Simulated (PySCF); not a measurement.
## Run report: C2H9GaSi, geometry relaxation

The run: geometry relaxation of C2H9GaSi, SMILES [CH3][GaH][CH2][SiH3]. Method and program: PBE0-D3(BJ)/def2-SVP geometry optimisation, gas phase (PySCF 2.14.0).

It belongs to a series of runs on one base structure; here: H on Ga replaced by CH3.

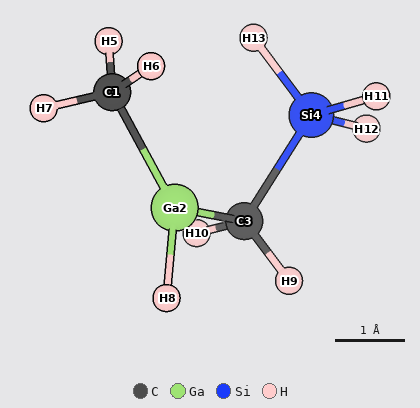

**Figure 1.** The structure as given in the input (ball-and-stick view, seen at a tilt; atoms are numbered from 1 in the order of the input). Sticks mark near contacts.

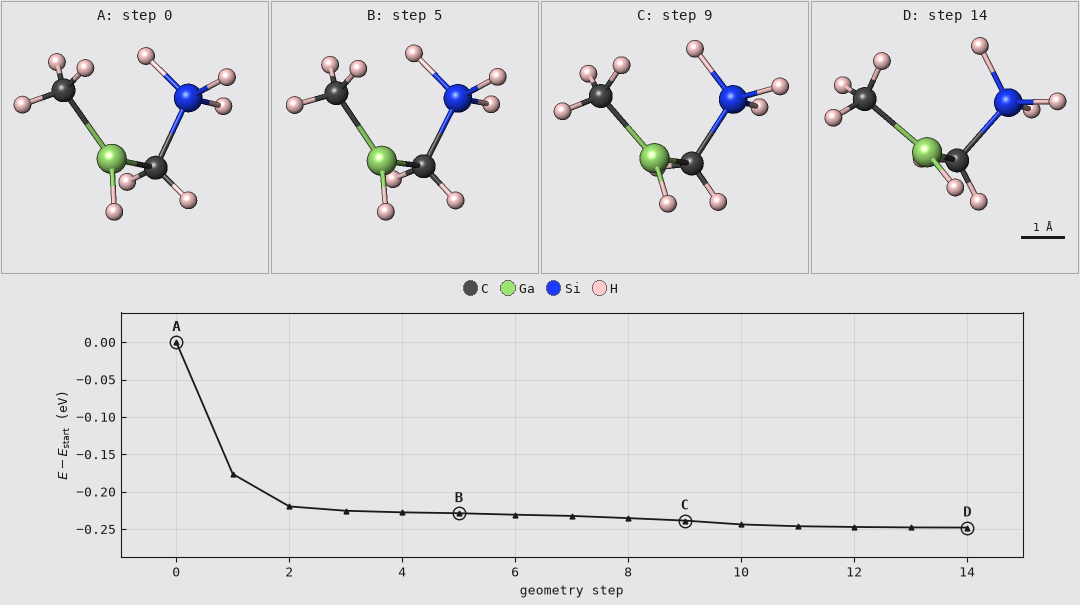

**Figure 2.** Frames of the relaxation (ball-and-stick view, seen at a tilt) above the curves, on which the letters mark them (steps are counted from 0).

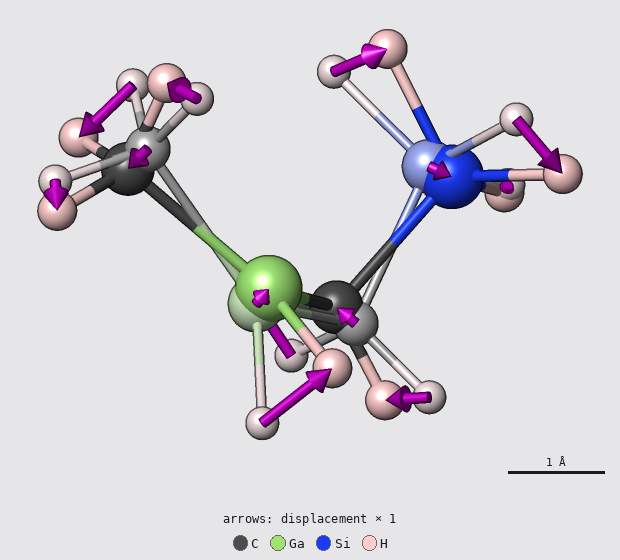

**Figure 3.** Start (faint) and end (solid) with the displacements as pink arrows, at true length (ball-and-stick view, seen at a tilt). The two geometries are laid on each other by the best rigid fit. The atom that moves furthest after the best rigid fit is H8 (0.96 Å). Largest moves by element: H 0.96 Å, C 0.32 Å, Si 0.27 Å, Ga 0.23 Å. Distances before and after: C1–Ga2 2.065 → 1.967 Å, Ga2–C3 2.054 → 1.975 Å, Si4–H13 1.437 → 1.498 Å, Ga2–H8 1.621 → 1.577 Å. Among the angles that change: C1–Ga2–C3 127.4° → 120.2°, C1–Ga2–H8 116.0° → 120.9°, C3–Si4–H12 108.9° → 112.5°. After 14 geometry steps the energy has fallen by 0.248 eV. Largest force component: 1.5 eV/Å at the start, 0.014 eV/Å at the end. (Atoms are counted from 1 in the order of the input.)

The input and output of the run follow.

### Input file
```
{"job": {"xc": "PBE0", "basis": "def2-SVP", "d3": "d3bj", "grid": 1, "shake": 0.01, "kind": "geom"}, "charge": 0, "multiplicity": 1}
C      2.245770    -0.492160     0.259250
Ga     0.864090     1.012750    -0.040730
C     -1.091740     0.809660    -0.635530
Si    -1.841700    -0.711480     0.164470
H      1.854450    -1.425110    -0.150970
H      2.430180    -0.602570     1.317700
H      3.188410    -0.243900    -0.233300
H      1.395350     2.524170     0.205570
H     -1.624430     1.724110    -0.334950
H     -1.128590     0.721780    -1.707030
H     -1.777010    -0.621980     1.642630
H     -3.286760    -0.788490    -0.201440
H     -1.222200    -1.923670    -0.295990
```

The first line tells a small driver script what to run in PySCF; the rest is the geometry in Å.

Launched with:
```bash
OMP_NUM_THREADS=1 python <driver script> task.json out
```

### Log
```
step   0  E = -2295.08771769  max force = 0.028695
step   1  E = -2295.09419573  max force = 0.012671
step   2  E = -2295.09578833  max force = 0.004378
step   3  E = -2295.09600251  max force = 0.001817
step   4  E = -2295.09608057  max force = 0.000948
step   5  E = -2295.09612389  max force = 0.000914
step   6  E = -2295.09619617  max force = 0.001037
step   7  E = -2295.09625609  max force = 0.001549
step   8  E = -2295.09636403  max force = 0.001972
step   9  E = -2295.09648516  max force = 0.001592
step  10  E = -2295.09667409  max force = 0.001241
step  11  E = -2295.09676330  max force = 0.001004
step  12  E = -2295.09679881  max force = 0.000817
step  13  E = -2295.09682062  max force = 0.000391
step  14  E = -2295.09682794  max force = 0.000269
optimisation converged
```

### Trajectory as extended XYZ (Å, eV, eV/Å), 15 frames, from step=0 to step=14
```
13
Properties=species:S:1:pos:R:3:forces:R:3 step=0 energy=-62452.51784
C     2.2458   -0.4922    0.2592   -1.3099   0.8982  -0.8190
Ga    0.8641    1.0128   -0.0407    0.3383  -0.0147  -0.0985
C    -1.0917    0.8097   -0.6355    1.1533  -0.1791   1.4756
Si   -1.8417   -0.7115    0.1645   -0.8732   1.2080  -0.1638
H     1.8544   -1.4251   -0.1510    0.0130  -0.3248  -0.0064
H     2.4302   -0.6026    1.3177    0.1014  -0.0950   0.7334
H     3.1884   -0.2439   -0.2333    0.2032   0.1445  -0.1330
H     1.3954    2.5242    0.2056   -0.2008  -0.4297  -0.0343
H    -1.6244    1.7241   -0.3350   -0.0034   0.0224  -0.0209
H    -1.1286    0.7218   -1.7070   -0.0009  -0.0857  -0.9786
H    -1.7770   -0.6220    1.6426    0.1286  -0.0416   0.2903
H    -3.2868   -0.7885   -0.2014   -0.1741  -0.1275   0.0505
H    -1.2222   -1.9237   -0.2960    0.6243  -0.9749  -0.2955
13
Properties=species:S:1:pos:R:3:forces:R:3 step=1 energy=-62452.69411
C     2.1253   -0.4845    0.2344   -0.5961   0.5775  -0.2667
Ga    0.8844    1.0835   -0.0307    0.1245  -0.2918  -0.1188
C    -1.0269    0.8124   -0.6160    0.6516  -0.0397   0.5385
Si   -1.7829   -0.7102    0.1741   -0.4440   0.4657  -0.1866
H     1.6882   -1.4022   -0.1806    0.0228  -0.0877   0.0409
H     2.3089   -0.6227    1.3078    0.0555  -0.0523   0.1238
H     3.0871   -0.2860   -0.2572    0.1001   0.0097   0.0109
H     1.4255    2.5640    0.2135   -0.1137  -0.2042  -0.0059
H    -1.5851    1.7178   -0.3334   -0.0942   0.0154  -0.0997
H    -1.0482    0.7109   -1.7109   -0.0067   0.0123  -0.1357
H    -1.7317   -0.6140    1.6620    0.1029  -0.0471   0.1176
H    -3.2272   -0.8419   -0.1971   -0.0629  -0.0511   0.0233
H    -1.1115   -1.9440   -0.2762    0.2601  -0.3068  -0.0414
13
Properties=species:S:1:pos:R:3:forces:R:3 step=2 energy=-62452.73745
C     2.0753   -0.4690    0.2215   -0.0947   0.0842  -0.1157
Ga    0.8858    1.0774   -0.0347    0.0220  -0.0217  -0.0432
C    -0.9934    0.8125   -0.6053    0.1087  -0.0004   0.2251
Si   -1.7717   -0.7032    0.1731   -0.1617   0.0915  -0.0947
H     1.6376   -1.3894   -0.1909    0.0495  -0.0390   0.0378
H     2.2573   -0.6149    1.2981    0.0421  -0.0339   0.0185
H     3.0470   -0.2799   -0.2598    0.0461  -0.0456   0.0436
H     1.4194    2.5384    0.2206   -0.0189   0.0272   0.0161
H    -1.5603    1.7192   -0.3404   -0.0741  -0.0016  -0.0962
H    -1.0077    0.7092   -1.7039   -0.0207   0.0036  -0.0400
H    -1.7023   -0.6127    1.6675    0.0386  -0.0342   0.0039
H    -3.2186   -0.8597   -0.1924    0.0288  -0.0082   0.0156
H    -1.0626   -1.9449   -0.2636    0.0343  -0.0218   0.0291
13
Properties=species:S:1:pos:R:3:forces:R:3 step=3 energy=-62452.74328
C     2.1003   -0.4649    0.2165   -0.0272  -0.0123  -0.0621
Ga    0.8861    1.0611   -0.0362    0.0189   0.0285  -0.0055
C    -0.9958    0.8107   -0.5980    0.0094  -0.0153   0.0935
Si   -1.8012   -0.6949    0.1699   -0.0192  -0.0161  -0.0221
H     1.6878   -1.4003   -0.1885    0.0218  -0.0195   0.0141
H     2.2892   -0.6102    1.2934    0.0003   0.0030   0.0023
H     3.0750   -0.2666   -0.2566    0.0047  -0.0117   0.0159
H     1.4042    2.5263    0.2250    0.0005   0.0359   0.0154
H    -1.5660    1.7205   -0.3489   -0.0120   0.0049  -0.0530
H    -1.0097    0.7051   -1.6980   -0.0031  -0.0124  -0.0072
H    -1.7269   -0.6149    1.6658    0.0045  -0.0160  -0.0089
H    -3.2465   -0.8453   -0.1981    0.0128   0.0083  -0.0011
H    -1.0906   -1.9438   -0.2566   -0.0116   0.0228   0.0187
13
Properties=species:S:1:pos:R:3:forces:R:3 step=4 energy=-62452.74540
C     2.0976   -0.4637    0.2059    0.0425  -0.0174  -0.0128
Ga    0.8906    1.0714   -0.0312    0.0005   0.0096   0.0005
C    -0.9900    0.8085   -0.5909   -0.0345   0.0275   0.0187
Si   -1.8058   -0.6928    0.1736    0.0488  -0.0370   0.0222
H     1.6895   -1.4010   -0.1998   -0.0118   0.0130  -0.0049
H     2.2869   -0.6162    1.2824   -0.0127   0.0138   0.0013
H     3.0772   -0.2699   -0.2595   -0.0031   0.0008   0.0004
H     1.4025    2.5405    0.2391   -0.0064  -0.0210   0.0063
H    -1.5702    1.7182   -0.3649    0.0019   0.0042  -0.0201
H    -0.9968    0.6916   -1.6908    0.0120  -0.0248   0.0052
H    -1.7439   -0.6143    1.6700   -0.0121   0.0006  -0.0045
H    -3.2454   -0.8465   -0.2095   -0.0051   0.0122  -0.0104
H    -1.0863   -1.9426   -0.2347   -0.0200   0.0184  -0.0018
13
Properties=species:S:1:pos:R:3:forces:R:3 step=5 energy=-62452.74658
C     2.1076   -0.4604    0.1973    0.0470  -0.0193   0.0033
Ga    0.8924    1.0703   -0.0259   -0.0154   0.0028  -0.0062
C    -0.9878    0.8036   -0.5858   -0.0237   0.0287  -0.0081
Si   -1.8147   -0.6913    0.1790    0.0299  -0.0169   0.0265
H     1.7051   -1.3978   -0.2135   -0.0161   0.0133  -0.0079
H     2.2953   -0.6178    1.2736   -0.0138   0.0096  -0.0006
H     3.0881   -0.2605   -0.2634   -0.0095   0.0075  -0.0053
H     1.3963    2.5394    0.2538    0.0004  -0.0107   0.0104
H    -1.5712    1.7156   -0.3781    0.0108   0.0005  -0.0005
H    -0.9867    0.6744   -1.6847    0.0147  -0.0305   0.0070
H    -1.7707   -0.6103    1.6755   -0.0108   0.0076  -0.0012
H    -3.2501   -0.8368   -0.2222   -0.0084   0.0048  -0.0063
H    -1.0980   -1.9454   -0.2160   -0.0052   0.0028  -0.0112
13
Properties=species:S:1:pos:R:3:forces:R:3 step=6 energy=-62452.74855
C     2.1271   -0.4525    0.1739    0.0292  -0.0034   0.0249
Ga    0.8945    1.0699   -0.0098   -0.0227  -0.0055  -0.0099
C    -0.9804    0.7903   -0.5772    0.0011   0.0208  -0.0533
Si   -1.8320   -0.6868    0.1952   -0.0181   0.0213   0.0186
H     1.7336   -1.3832   -0.2597   -0.0131   0.0068  -0.0086
H     2.3069   -0.6306    1.2486   -0.0049  -0.0059  -0.0055
H     3.1090   -0.2340   -0.2743   -0.0103   0.0116  -0.0102
H     1.3808    2.5373    0.3023    0.0048  -0.0009   0.0157
H    -1.5703    1.7070   -0.4152    0.0148  -0.0007   0.0241
H    -0.9552    0.6236   -1.6713    0.0091  -0.0276   0.0089
H    -1.8358   -0.5858    1.6905   -0.0030   0.0123   0.0038
H    -3.2557   -0.8212   -0.2512   -0.0033  -0.0104   0.0057
H    -1.1167   -1.9509   -0.1621    0.0163  -0.0183  -0.0142
13
Properties=species:S:1:pos:R:3:forces:R:3 step=7 energy=-62452.75018
C     2.1448   -0.4445    0.1486   -0.0022   0.0116   0.0305
Ga    0.8940    1.0681    0.0086   -0.0176  -0.0089  -0.0039
C    -0.9729    0.7759   -0.5743    0.0193   0.0011  -0.0797
Si   -1.8487   -0.6794    0.2129   -0.0381   0.0412   0.0077
H     1.7609   -1.3632   -0.3179   -0.0031  -0.0013  -0.0069
H     2.3147   -0.6540    1.2192    0.0061  -0.0163  -0.0087
H     3.1276   -0.2020   -0.2842   -0.0058   0.0101  -0.0101
H     1.3617    2.5309    0.3645    0.0039   0.0058   0.0181
H    -1.5668    1.6965   -0.4578    0.0131   0.0023   0.0319
H    -0.9215    0.5678   -1.6608   -0.0031  -0.0149   0.0093
H    -1.8987   -0.5454    1.7044    0.0040   0.0102   0.0062
H    -3.2591   -0.8147   -0.2745    0.0004  -0.0175   0.0120
H    -1.1300   -1.9532   -0.0992    0.0231  -0.0234  -0.0063
13
Properties=species:S:1:pos:R:3:forces:R:3 step=8 energy=-62452.75311
C     2.1731   -0.4296    0.1024   -0.0564   0.0294   0.0284
Ga    0.8889    1.0609    0.0434   -0.0012  -0.0065   0.0121
C    -0.9600    0.7491   -0.5779    0.0438  -0.0404  -0.1014
Si   -1.8767   -0.6621    0.2440   -0.0458   0.0540  -0.0069
H     1.8098   -1.3191   -0.4320    0.0157  -0.0125  -0.0037
H     2.3262   -0.7076    1.1597    0.0223  -0.0238  -0.0108
H     3.1564   -0.1392   -0.2975    0.0042   0.0042  -0.0065
H     1.3208    2.5092    0.4896   -0.0014   0.0121   0.0181
H    -1.5558    1.6744   -0.5380    0.0057   0.0086   0.0316
H    -0.8643    0.4677   -1.6449   -0.0267   0.0124   0.0054
H    -2.0001   -0.4548    1.7225    0.0132   0.0027   0.0085
H    -3.2629   -0.8154   -0.3044    0.0048  -0.0204   0.0155
H    -1.1496   -1.9504    0.0225    0.0216  -0.0198   0.0097
13
Properties=species:S:1:pos:R:3:forces:R:3 step=9 energy=-62452.75641
C     2.1898   -0.4183    0.0708   -0.0799   0.0315   0.0115
Ga    0.8803    1.0513    0.0687    0.0121  -0.0031   0.0238
C    -0.9518    0.7278   -0.5919    0.0485  -0.0562  -0.0819
Si   -1.8928   -0.6470    0.2649   -0.0315   0.0435  -0.0103
H     1.8468   -1.2797   -0.5205    0.0265  -0.0169  -0.0003
H     2.3319   -0.7559    1.1118    0.0274  -0.0186  -0.0069
H     3.1721   -0.0883   -0.2991    0.0132  -0.0034  -0.0009
H     1.2819    2.4827    0.5909   -0.0094   0.0122   0.0146
H    -1.5442    1.6558   -0.5970   -0.0030   0.0087   0.0162
H    -0.8304    0.3995   -1.6422   -0.0381   0.0291  -0.0033
H    -2.0543   -0.3752    1.7293    0.0164  -0.0054   0.0069
H    -3.2649   -0.8270   -0.3102    0.0073  -0.0135   0.0104
H    -1.1586   -1.9427    0.1140    0.0104  -0.0079   0.0202
13
Properties=species:S:1:pos:R:3:forces:R:3 step=10 energy=-62452.76155
C     2.2135   -0.3993    0.0280   -0.0638   0.0179  -0.0348
Ga    0.8591    1.0264    0.1057    0.0333  -0.0053   0.0317
C    -0.9407    0.6899   -0.6306    0.0259  -0.0388  -0.0158
Si   -1.9125   -0.6210    0.2916    0.0081   0.0027   0.0006
H     1.9170   -1.2081   -0.6562    0.0274  -0.0125   0.0074
H     2.3431   -0.8360    1.0325    0.0174   0.0024   0.0077
H     3.1917   -0.0023   -0.2832    0.0203  -0.0147   0.0093
H     1.1996    2.4208    0.7575   -0.0252   0.0025   0.0065
H    -1.5228    1.6228   -0.6857   -0.0148   0.0024  -0.0182
H    -0.7945    0.3049   -1.6566   -0.0352   0.0370  -0.0155
H    -2.1045   -0.2409    1.7285    0.0127  -0.0140   0.0017
H    -3.2716   -0.8507   -0.2951    0.0076   0.0041  -0.0063
H    -1.1716   -1.9236    0.2530   -0.0137   0.0163   0.0255
13
Properties=species:S:1:pos:R:3:forces:R:3 step=11 energy=-62452.76398
C     2.2477   -0.3751   -0.0114   -0.0146  -0.0019  -0.0516
Ga    0.8406    0.9919    0.1400    0.0400  -0.0026   0.0214
C    -0.9288    0.6476   -0.6622    0.0050  -0.0335   0.0102
Si   -1.9396   -0.5954    0.3120    0.0203  -0.0124   0.0169
H     2.0056   -1.1320   -0.7725    0.0120  -0.0018   0.0104
H     2.3717   -0.8955    0.9530   -0.0011   0.0152   0.0179
H     3.2183    0.0823   -0.2584    0.0119  -0.0118   0.0114
H     1.1076    2.3406    0.9119   -0.0252  -0.0050   0.0000
H    -1.4987    1.5842   -0.7668   -0.0122   0.0027  -0.0202
H    -0.7655    0.2146   -1.6650   -0.0233   0.0317  -0.0146
H    -2.1577   -0.1225    1.7175    0.0036  -0.0090  -0.0023
H    -3.2864   -0.8544   -0.2893    0.0035   0.0084  -0.0138
H    -1.2091   -1.9032    0.3808   -0.0200   0.0200   0.0142
13
Properties=species:S:1:pos:R:3:forces:R:3 step=12 energy=-62452.76495
C     2.2812   -0.3563   -0.0363    0.0191  -0.0079  -0.0420
Ga    0.8318    0.9597    0.1593    0.0225   0.0041   0.0045
C    -0.9210    0.6151   -0.6803    0.0012  -0.0313   0.0198
Si   -1.9648   -0.5771    0.3229    0.0118  -0.0076   0.0155
H     2.0817   -1.0792   -0.8415   -0.0014   0.0019   0.0095
H     2.4026   -0.9232    0.9021   -0.0132   0.0148   0.0159
H     3.2437    0.1406   -0.2353    0.0003  -0.0046   0.0079
H     1.0403    2.2711    1.0093   -0.0124  -0.0034  -0.0020
H    -1.4793    1.5554   -0.8152   -0.0013   0.0050  -0.0057
H    -0.7533    0.1562   -1.6701   -0.0119   0.0152  -0.0090
H    -2.1965   -0.0480    1.7058   -0.0033   0.0005  -0.0046
H    -3.3045   -0.8407   -0.2917    0.0008   0.0049  -0.0105
H    -1.2560   -1.8907    0.4607   -0.0122   0.0084   0.0007
13
Properties=species:S:1:pos:R:3:forces:R:3 step=13 energy=-62452.76554
C     2.2917   -0.3553   -0.0365    0.0201  -0.0069  -0.0168
Ga    0.8351    0.9529    0.1554   -0.0008   0.0131  -0.0051
C    -0.9212    0.6111   -0.6803    0.0098  -0.0183   0.0042
Si   -1.9713   -0.5764    0.3217    0.0001  -0.0015   0.0032
H     2.1007   -1.0842   -0.8379   -0.0057   0.0007   0.0053
H     2.4097   -0.9146    0.9072   -0.0115   0.0077   0.0063
H     3.2537    0.1443   -0.2308   -0.0054   0.0008   0.0019
H     1.0327    2.2640    1.0085   -0.0011  -0.0028   0.0017
H    -1.4772    1.5537   -0.8113    0.0062   0.0053   0.0089
H    -0.7611    0.1587   -1.6744   -0.0050  -0.0039   0.0000
H    -2.2002   -0.0485    1.7053   -0.0046   0.0064  -0.0029
H    -3.3117   -0.8270   -0.2971   -0.0003   0.0012  -0.0030
H    -1.2749   -1.8957    0.4599   -0.0019  -0.0018  -0.0038
13
Properties=species:S:1:pos:R:3:forces:R:3 step=14 energy=-62452.76574
C     2.3024   -0.3506   -0.0421    0.0129  -0.0004   0.0029
Ga    0.8376    0.9468    0.1579   -0.0099   0.0080  -0.0101
C    -0.9172    0.6019   -0.6792    0.0097  -0.0139  -0.0042
Si   -1.9805   -0.5732    0.3233   -0.0081   0.0072  -0.0010
H     2.1175   -1.0774   -0.8465   -0.0051  -0.0004   0.0015
H     2.4179   -0.9120    0.9010   -0.0037   0.0007   0.0008
H     3.2628    0.1546   -0.2294   -0.0033   0.0008  -0.0013
H     1.0234    2.2515    1.0232    0.0036  -0.0009   0.0020
H    -1.4691    1.5461   -0.8167    0.0047   0.0048   0.0105
H    -0.7584    0.1438   -1.6709    0.0002  -0.0034   0.0019
H    -2.2175   -0.0350    1.7014   -0.0034   0.0053  -0.0011
H    -3.3171   -0.8167   -0.3066   -0.0011  -0.0020   0.0010
H    -1.2960   -1.8969    0.4744    0.0036  -0.0060  -0.0029
```

### Summary

```tsv
quantity	value
outcome	converged
total energy	−2295.096828 hartree
dipole moment	1.06 D
point group	C1
hardware	1 CPU thread, shared host
wall time	1.7 min
peak memory	0.52 GiB
```

Hardware used: one thread of Arm Neoverse V1. The machine was shared with other jobs.
